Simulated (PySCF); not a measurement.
NMR shielding calculation of C₅H₉NO₂

System: C₅H₉NO₂.
Method: GIAO PBE0/pcSseg-1 NMR shielding, non-relativistic, IEF-PCM chloroform (PySCF 2.14.0).

The geometry comes from this level: PBE0-D3(BJ)/def2-SVP. It belongs to a series of runs on one base structure; here: solvent chloroform. Figures and captions count atoms from 1; the log counts them from 0 in places.

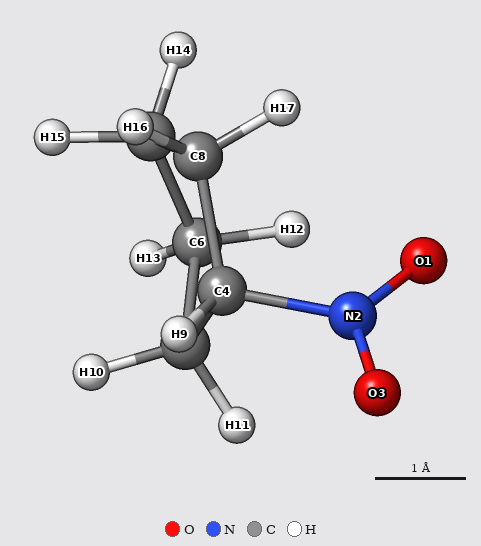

*The input geometry (ball-and-stick view, seen at a tilt; atoms are numbered from 1 in the order of the input).*

Bond lengths as drawn: C–C 1.52 to 1.54 Å, C–H 1.10 Å, C–N 1.51 Å and N–O 1.21 Å.

**Results in brief**

| quantity | value |
| --- | --- |
| outcome | converged |
| total energy | −400.578077 hartree |
| HOMO | −8.55 eV |
| LUMO | −1.71 eV |
| dipole moment | 4.48 D |
| isotropic shielding, O | −331.8 to −291.4 ppm |
| isotropic shielding, N | −175.0 ppm |
| isotropic shielding, C | 94.3 to 156.6 ppm |
| isotropic shielding, H | 26.5 to 29.8 ppm |
| hardware | 1 CPU thread, shared host |
| wall time | 24 s |
| peak memory | 1.2 GiB |

**Input file**
```
{"job": {"kind": "nmr", "xc": "PBE0", "basis": "pcSseg-1", "solvent": "chloroform", "pop": true}, "charge": 0, "multiplicity": 1}
O      1.679022     0.979383    -1.359591
N      1.988532     0.312548    -0.397394
O      3.106401    -0.066278    -0.139927
C      0.889372    -0.133007     0.531978
C      0.080135    -1.234439    -0.171436
C     -1.082558    -0.494285    -0.823803
C     -1.454557     0.541977     0.233672
C     -0.106565     1.004741     0.810911
H      1.429510    -0.496315     1.412788
H     -0.294877    -1.918312     0.607322
H      0.694290    -1.834435    -0.859016
H     -0.736009     0.005786    -1.741137
H     -1.914276    -1.161753    -1.093796
H     -2.046953     1.377095    -0.167155
H     -2.060637     0.066137     1.022491
H     -0.158707     1.223437     1.886746
H      0.240532     1.916465     0.305589
```

The first line tells a small driver script what to run in PySCF; the rest is the geometry in Å.

Launched with:
```bash
OMP_NUM_THREADS=1 python <driver script> task.json out
```

**Output**
```
coarse grid: 14248 points
cycle   1  E = -400.2762299116  dE =  1.452e+00  |g| = 1.134e+00  |ddm| = 3.701e+00
cycle   2  E = -399.8289032362  dE =  4.473e-01  |g| = 2.034e+00  |ddm| = 1.638e+00
cycle   3  E = -400.5071414869  dE = -6.782e-01  |g| = 9.832e-02  |ddm| = 1.061e+00
cycle   4  E = -400.5082342285  dE = -1.093e-03  |g| = 7.177e-02  |ddm| = 1.297e-01
cycle   5  E = -400.5093779411  dE = -1.144e-03  |g| = 1.591e-02  |ddm| = 6.200e-02
cycle   6  E = -400.5094079597  dE = -3.002e-05  |g| = 9.911e-03  |ddm| = 1.551e-02
cycle   7  E = -400.5094255052  dE = -1.755e-05  |g| = 1.909e-03  |ddm| = 7.189e-03
cycle   8  E = -400.5094261889  dE = -6.838e-07  |g| = 3.228e-04  |ddm| = 1.656e-03
final grid: 137800 points
cycle   9  E = -400.5780414618  dE = -2.332e-05  |g| = 1.362e-02  |ddm| = 2.964e-02
cycle  10  E = -400.5779831758  dE =  5.829e-05  |g| = 2.265e-02  |ddm| = 2.311e-02
cycle  11  E = -400.5780767071  dE = -9.353e-05  |g| = 1.802e-03  |ddm| = 1.399e-02
cycle  12  E = -400.5780773755  dE = -6.685e-07  |g| = 3.587e-04  |ddm| = 1.362e-03
cycle  13  E = -400.5780773880  dE = -1.245e-08  |g| = 2.585e-04  |ddm| = 3.692e-04
cycle  14  E = -400.5780773998  dE = -1.184e-08  |g| = 5.412e-05  |ddm| = 1.880e-04
cycle  15  E = -400.5780774004  dE = -5.482e-10  |g| = 1.179e-05  |ddm| = 5.012e-05
```

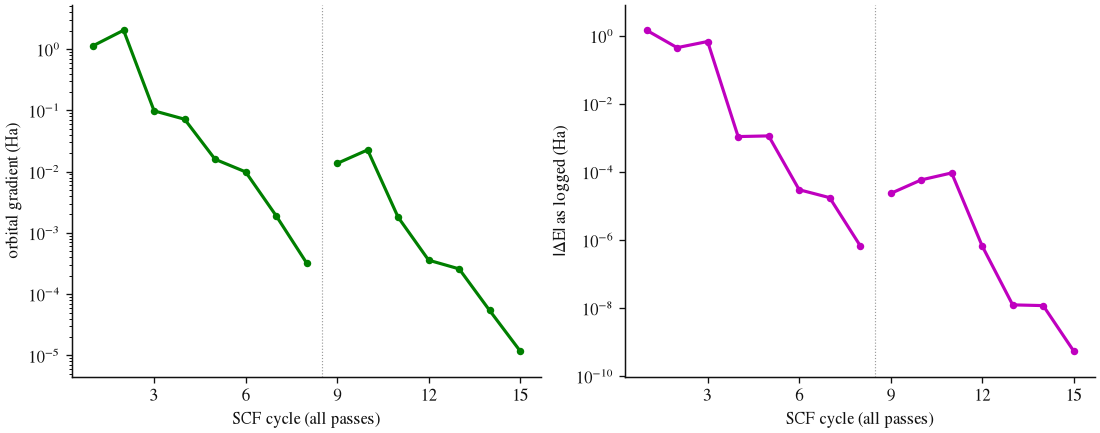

*Convergence of the self-consistent field: orbital gradient and size of the energy change against the SCF cycle. The dotted line marks the change from a coarse to the final integration grid.*

The first 8 cycles use a coarse grid, the final grid takes over at cycle 9, and the field converges after 15 cycles in all.

```
converged SCF energy = -400.5780774004

GIAO shielding tensors (ppm)
atom      isotropic    diamagn.    paramagn.     s11        s22        s33       span
  0 O     -291.385     399.441    -690.826   -655.350   -411.668    192.862    848.212
  1 N     -175.006     313.393    -488.399   -306.362   -272.944     54.289    360.651
  2 O     -331.820     397.562    -729.382   -719.464   -412.534    136.537    856.001
  3 C       94.319     250.891    -156.572     65.599     75.949    141.410     75.811
  4 C      144.800     245.935    -101.135    119.716    152.806    161.878     42.162
  5 C      156.649     246.902     -90.254    133.240    166.591    170.116     36.876
  6 C      155.873     247.293     -91.421    129.157    164.632    173.829     44.672
  7 C      151.235     246.376     -95.142    126.412    154.237    173.055     46.643
  8 H       26.526      31.572      -5.047     23.627     25.338     30.612      6.984
  9 H       29.385      29.912      -0.528     24.439     27.515     36.199     11.760
 10 H       29.165      29.401      -0.237     24.953     27.191     35.350     10.397
 11 H       29.352      29.789      -0.437     25.847     26.503     35.706      9.859
 12 H       29.580      28.813       0.767     25.025     26.600     37.116     12.091
 13 H       29.264      28.667       0.597     24.868     26.528     36.395     11.527
 14 H       29.795      29.567       0.229     24.985     27.538     36.863     11.878
 15 H       29.075      29.059       0.016     23.949     27.262     36.013     12.064
 16 H       29.064      29.530      -0.466     25.555     26.791     34.845      9.289
```

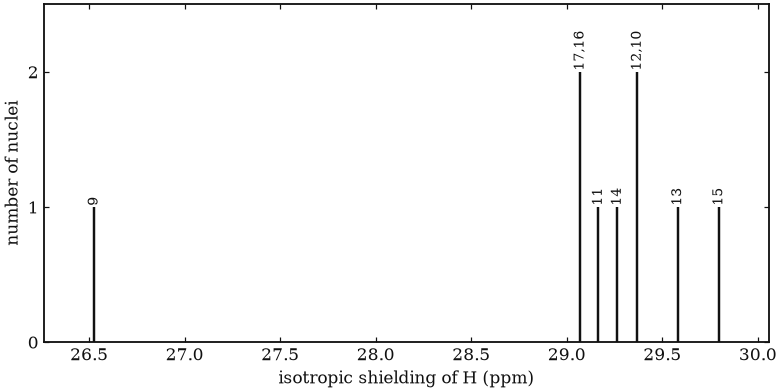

*Isotropic shieldings of the hydrogen nuclei in this fixed geometry, labelled by atom number; shielding grows to the right, so chemical shift grows to the left.*

The least shielded is H9 (26.5 ppm), the most shielded H15 (29.8 ppm).

Hardware: one thread of AMD EPYC 7B13. The machine was shared with other jobs.
